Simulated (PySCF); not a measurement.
Run report: C$_{2}$H$_{9}$GeP, excited-state calculation

C$_{2}$H$_{9}$GeP, computed with TDDFT wB97X-D/def2-SVPD, vertical, gas phase, core orbitals frozen in the response (PySCF 2.14.0).

The run did not end well. The geometry comes from this level: GFN2-xTB.

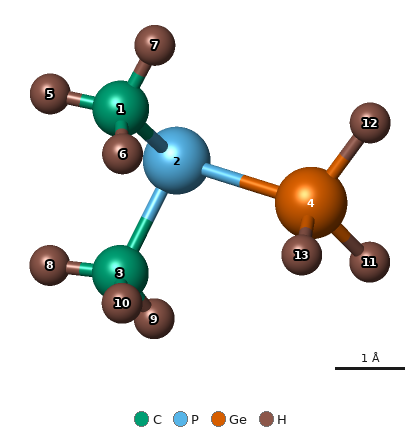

The structure as given in the input (ball-and-stick view, seen at a tilt; atoms are numbered from 1 in the order of the input). Sticks mark near contacts. Bond lengths as drawn: C–H 1.09 Å, C–P 1.86 Å, Ge–H 1.50 to 1.51 Å and Ge–P 2.32 Å.

**Input**
```
{"job": {"kind": "uv", "xc": "wB97X-D", "basis": "def2-SVPD", "nstates": 6, "ntriplets": 5, "tda": false, "scf": {"diis": false, "max_cycle": 59}}, "charge": 0, "multiplicity": 1}
C     -0.401777     1.577258    -0.459336
P     -0.288810    -0.214354    -0.926896
C     -1.431997    -0.903567     0.361272
Ge     1.706177    -0.682947     0.164428
H     -1.380052     1.955101    -0.753270
H     -0.266164     1.728805     0.610215
H      0.359079     2.133886    -1.003499
H     -2.454662    -0.633394     0.101915
H     -1.352647    -1.989176     0.360546
H     -1.202860    -0.524422     1.355814
H      2.018379    -2.150816     0.189225
H      2.891834    -0.050541    -0.504167
H      1.799111    -0.245347     1.607434
```

The first line tells a small driver script what to run in PySCF; the rest is the geometry in Å.

Hardware: 1 CPU thread, shared host.

Launched with:
```bash
OMP_NUM_THREADS=1 python <driver script> task.json out
```

**The program's output**
```
final grid: 95728 points
cycle   1  E = -2499.5745304628  dE = -5.244e-01  |g| = 3.817e-01  |ddm| = 4.122e+00
cycle   2  E = -2499.5849122386  dE = -1.038e-02  |g| = 3.469e-01  |ddm| = 6.998e-01
cycle   3  E = -2499.5858330050  dE = -9.208e-04  |g| = 3.579e-01  |ddm| = 6.307e-01
cycle   4  E = -2499.5866625226  dE = -8.295e-04  |g| = 3.487e-01  |ddm| = 5.620e-01
cycle   5  E = -2499.5867372853  dE = -7.476e-05  |g| = 3.579e-01  |ddm| = 5.579e-01
cycle   6  E = -2499.5873502834  dE = -6.130e-04  |g| = 3.476e-01  |ddm| = 5.462e-01
cycle   7  E = -2499.5872871203  dE =  6.316e-05  |g| = 3.563e-01  |ddm| = 5.405e-01
cycle   8  E = -2499.5878188622  dE = -5.317e-04  |g| = 3.455e-01  |ddm| = 5.346e-01
cycle   9  E = -2499.5876904681  dE =  1.284e-04  |g| = 3.541e-01  |ddm| = 5.300e-01
cycle  10  E = -2499.5881745366  dE = -4.841e-04  |g| = 3.431e-01  |ddm| = 5.257e-01
cycle  11  E = -2499.5880120155  dE =  1.625e-04  |g| = 3.515e-01  |ddm| = 5.221e-01
cycle  12  E = -2499.5884650933  dE = -4.531e-04  |g| = 3.405e-01  |ddm| = 5.186e-01
cycle  13  E = -2499.5882853023  dE =  1.798e-04  |g| = 3.488e-01  |ddm| = 5.154e-01
cycle  14  E = -2499.5887166752  dE = -4.314e-04  |g| = 3.378e-01  |ddm| = 5.123e-01
cycle  15  E = -2499.5885292537  dE =  1.874e-04  |g| = 3.459e-01  |ddm| = 5.095e-01
cycle  16  E = -2499.5889441954  dE = -4.149e-04  |g| = 3.350e-01  |ddm| = 5.067e-01
cycle  17  E = -2499.5887547538  dE =  1.894e-04  |g| = 3.429e-01  |ddm| = 5.041e-01
cycle  18  E = -2499.5891562744  dE = -4.015e-04  |g| = 3.321e-01  |ddm| = 5.013e-01
cycle  19  E = -2499.5889680970  dE =  1.882e-04  |g| = 3.398e-01  |ddm| = 4.989e-01
cycle  20  E = -2499.5893579283  dE = -3.898e-04  |g| = 3.292e-01  |ddm| = 4.962e-01
cycle  21  E = -2499.5891729329  dE =  1.850e-04  |g| = 3.367e-01  |ddm| = 4.938e-01
cycle  22  E = -2499.5895520920  dE = -3.792e-04  |g| = 3.262e-01  |ddm| = 4.912e-01
cycle  23  E = -2499.5893713847  dE =  1.807e-04  |g| = 3.336e-01  |ddm| = 4.889e-01
cycle  24  E = -2499.5897404950  dE = -3.691e-04  |g| = 3.232e-01  |ddm| = 4.863e-01
cycle  25  E = -2499.5895646943  dE =  1.758e-04  |g| = 3.304e-01  |ddm| = 4.840e-01
cycle  26  E = -2499.5899241669  dE = -3.595e-04  |g| = 3.202e-01  |ddm| = 4.815e-01
cycle  27  E = -2499.5897535962  dE =  1.706e-04  |g| = 3.273e-01  |ddm| = 4.792e-01
cycle  28  E = -2499.5901037302  dE = -3.501e-04  |g| = 3.172e-01  |ddm| = 4.768e-01
cycle  29  E = -2499.5899385324  dE =  1.652e-04  |g| = 3.241e-01  |ddm| = 4.745e-01
cycle  30  E = -2499.5902795705  dE = -3.410e-04  |g| = 3.142e-01  |ddm| = 4.720e-01
cycle  31  E = -2499.5901197773  dE =  1.598e-04  |g| = 3.209e-01  |ddm| = 4.698e-01
cycle  32  E = -2499.5904519345  dE = -3.322e-04  |g| = 3.112e-01  |ddm| = 4.674e-01
cycle  33  E = -2499.5902975088  dE =  1.544e-04  |g| = 3.177e-01  |ddm| = 4.651e-01
cycle  34  E = -2499.5906209879  dE = -3.235e-04  |g| = 3.082e-01  |ddm| = 4.627e-01
cycle  35  E = -2499.5904718498  dE =  1.491e-04  |g| = 3.146e-01  |ddm| = 4.605e-01
cycle  36  E = -2499.5907868485  dE = -3.150e-04  |g| = 3.052e-01  |ddm| = 4.581e-01
cycle  37  E = -2499.5906428916  dE =  1.440e-04  |g| = 3.115e-01  |ddm| = 4.559e-01
cycle  38  E = -2499.5909496059  dE = -3.067e-04  |g| = 3.022e-01  |ddm| = 4.536e-01
cycle  39  E = -2499.5908107078  dE =  1.389e-04  |g| = 3.084e-01  |ddm| = 4.514e-01
cycle  40  E = -2499.5911093325  dE = -2.986e-04  |g| = 2.993e-01  |ddm| = 4.491e-01
cycle  41  E = -2499.5909753614  dE =  1.340e-04  |g| = 3.053e-01  |ddm| = 4.469e-01
cycle  42  E = -2499.5912660907  dE = -2.907e-04  |g| = 2.963e-01  |ddm| = 4.446e-01
cycle  43  E = -2499.5911369097  dE =  1.292e-04  |g| = 3.022e-01  |ddm| = 4.425e-01
cycle  44  E = -2499.5914199365  dE = -2.830e-04  |g| = 2.934e-01  |ddm| = 4.402e-01
cycle  45  E = -2499.5912954065  dE =  1.245e-04  |g| = 2.992e-01  |ddm| = 4.380e-01
cycle  46  E = -2499.5915709219  dE = -2.755e-04  |g| = 2.905e-01  |ddm| = 4.358e-01
cycle  47  E = -2499.5914509034  dE =  1.200e-04  |g| = 2.961e-01  |ddm| = 4.337e-01
cycle  48  E = -2499.5917190962  dE = -2.682e-04  |g| = 2.877e-01  |ddm| = 4.314e-01
cycle  49  E = -2499.5916034508  dE =  1.156e-04  |g| = 2.932e-01  |ddm| = 4.293e-01
cycle  50  E = -2499.5918645069  dE = -2.611e-04  |g| = 2.848e-01  |ddm| = 4.271e-01
cycle  51  E = -2499.5917530981  dE =  1.114e-04  |g| = 2.902e-01  |ddm| = 4.250e-01
cycle  52  E = -2499.5920072004  dE = -2.541e-04  |g| = 2.820e-01  |ddm| = 4.228e-01
cycle  53  E = -2499.5918998939  dE =  1.073e-04  |g| = 2.873e-01  |ddm| = 4.208e-01
cycle  54  E = -2499.5921472220  dE = -2.473e-04  |g| = 2.792e-01  |ddm| = 4.186e-01
cycle  55  E = -2499.5920438865  dE =  1.033e-04  |g| = 2.843e-01  |ddm| = 4.165e-01
cycle  56  E = -2499.5922846161  dE = -2.407e-04  |g| = 2.765e-01  |ddm| = 4.144e-01
cycle  57  E = -2499.5921851232  dE =  9.949e-05  |g| = 2.814e-01  |ddm| = 4.123e-01
cycle  58  E = -2499.5924194264  dE = -2.343e-04  |g| = 2.737e-01  |ddm| = 4.102e-01
cycle  59  E = -2499.5923236510  dE =  9.578e-05  |g| = 2.786e-01  |ddm| = 4.082e-01
SCF not converged, last energy = -2499.5923236510
```

**Outcome**

- outcome: not converged
- total energy: −2499.592324 hartree
- HOMO: −8.49 eV
- LUMO: 1.77 eV
- dipole moment: 1.38 D
- wall time: 43 s
- peak memory: 0.71 GiB

Some settings of this run were drawn to be unusual or wrong. The run did not converge. At least one of its steps failed, so the values that rest on that step are not results. Spin–orbit coupling is left out, which matters for the heavy atoms.

Hardware used: one thread of Arm Neoverse V1. The machine was shared with other jobs.
